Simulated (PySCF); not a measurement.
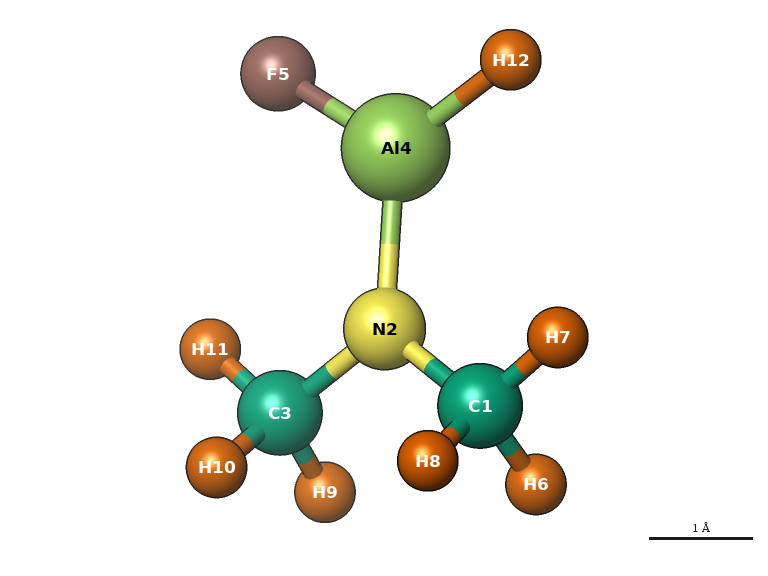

Orthographic view with a scale bar. The geometry was computed by an optimisation with PBE0-D3(BJ)/def2-SVP. No frequency run is at hand to confirm it as a minimum.

Write Cartesian coordinates in Å in the frame of the picture: x to the right, y up, z towards the viewer, origin at the mean of the atomic positions.

```xyz
12
C2H7AlFN
C    0.94  -0.69   0.81
N    0.01   0.06   0.00
C   -1.01  -0.76  -0.62
Al   0.12   1.82  -0.21
F   -1.02   2.54  -1.18
H    1.48  -1.45   0.21
H    1.69  -0.02   1.26
H    0.43  -1.22   1.63
H   -0.57  -1.53  -1.29
H   -1.62  -1.29   0.13
H   -1.68  -0.14  -1.23
H    1.24   2.68   0.49
```

Run time: the PBE0-D3(BJ)/def2-SVP geometry optimisation behind this (12 atoms in its input) took 64 s of wall time on one thread of Arm Neoverse V1, with a peak memory of 0.45 GiB. The host was shared, so the time is rough.
